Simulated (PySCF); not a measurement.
# C₂H₆AlF₃O (Al(OMe2)F3): what the fields show

```xyz
13

Al    0.2376   -0.3556   -1.7387
O    -0.0003   -0.0014    0.1207
C    -1.1612   -0.4380    0.8197
C     0.9353    0.7780    0.8589
H    -1.6913   -1.1186    0.1432
H    -1.7909    0.4249    1.0843
H    -0.8563   -0.9811    1.7269
H     0.4927    1.7507    1.1224
H     1.2241    0.2316    1.7692
H     1.8093    0.9064    0.2098
F     1.9065   -0.3571   -1.7659
F    -0.4935    0.9172   -2.5224
F    -0.5813   -1.8093   -1.8059
```

Geometry: PBE0-D3(BJ)/def2-SVP.

Computed with PBE0/pcSseg-1 Al:pcSseg-2, SCF density, gas phase, non-relativistic (PySCF).

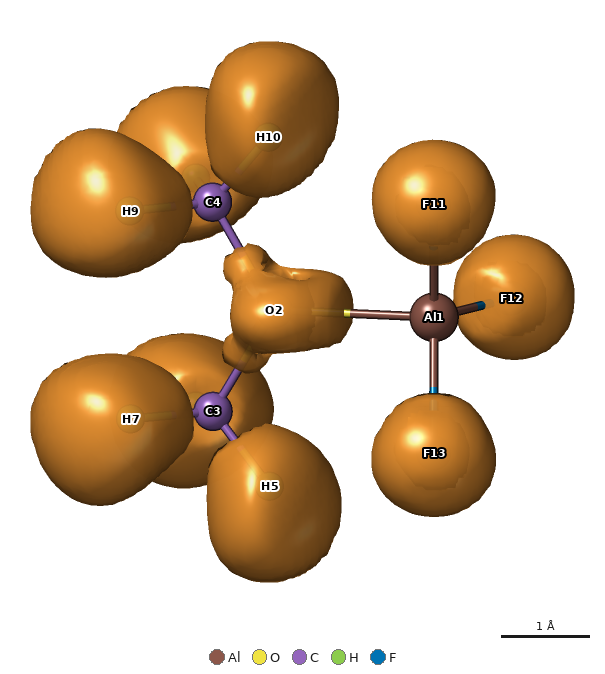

Figure 1. Isosurface of the electron localisation function at 0.8 (orange), seen at a tilt. Core shells and regions of very low density are left out.

Question: Where are the electrons localised?

Answer: The surface consists of six regions around hydrogen nuclei, one region on O in which the atom's valence shell and bonds are merged and three regions wrapped around F (the valence shell of each).


C–O (1.42 Å): the ELF peaks at about 0.90 between the atoms: a polar covalent bond. Al–F (1.66 Å): the ELF peaks at about 0.85 in the valence shell of F, 0.5 Å from its nucleus, and is about 0.35 at the midpoint.

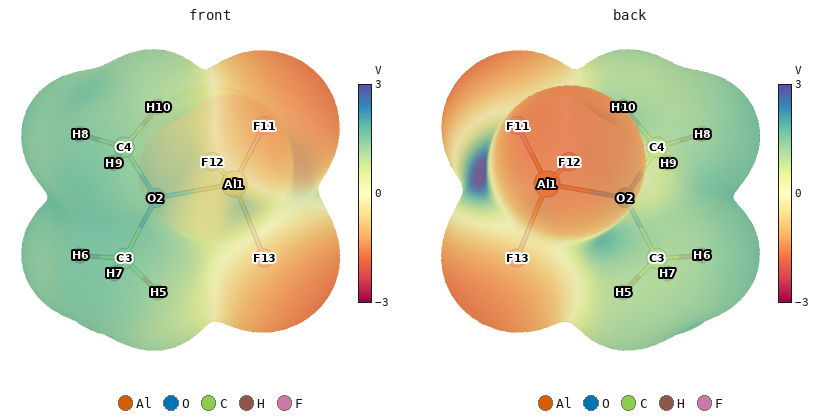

Figure 2. The molecular electrostatic potential painted on the density surface at 0.002 e/bohr³, seen from the front and from behind; red is negative and blue positive.

Question: Describe the electrostatic potential map.

Answer: The most negative region (about −1.7 V) lies over F12, the most positive (about +2.8 V) over Al1.

Question: What dipole moment does the calculation give?

Answer: Its dipole moment is 6.34 D.

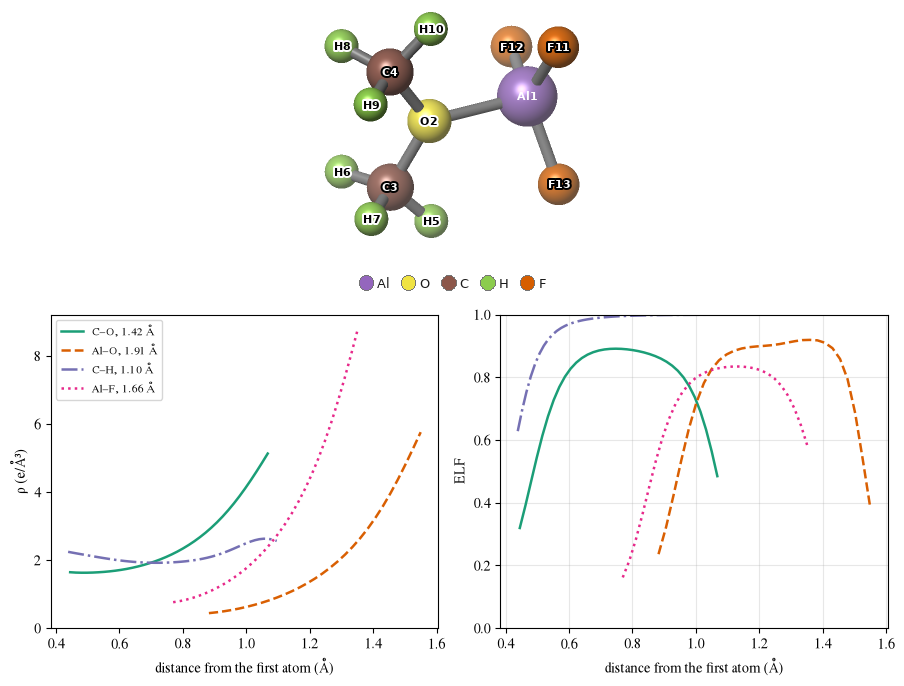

Figure 3. Electron density and ELF along straight lines between neighbouring atoms. The curves leave out the atomic cores. The structure is drawn too.

Question: Compare the contacts.

Answer: C–O (1.42 Å): the density is about 2 e/Å³ at the midpoint, with its minimum of 1.6 e/Å³ about 0.5 Å from C; the ELF peaks at about 0.90 between the atoms: a shared but strongly polarised pair.
Al–O (1.91 Å): ρ is about 0.53 e/Å³ halfway; the ELF peaks at about 0.90 in the valence shell of O, 0.5 Å from its nucleus, and is about 0.55 at the midpoint.
C–H (1.10 Å): ρ is about 2.1 e/Å³ halfway; the ELF climbs to about 1 towards the hydrogen, as it does in any bond to H; an ordinary covalent bond to hydrogen.
Al–F (1.66 Å): ρ is about 0.89 e/Å³ halfway; the ELF peaks at about 0.85 in the valence shell of F, 0.5 Å from its nucleus, and is about 0.35 at the midpoint.

Timing: the PBE0/pcSseg-1 Al:pcSseg-2 NMR shielding run behind this (13 atoms in its input) took 49 s of wall time on one thread of Intel Xeon at 2.7 GHz, with a peak memory of 1 GiB. The host was shared with other jobs.
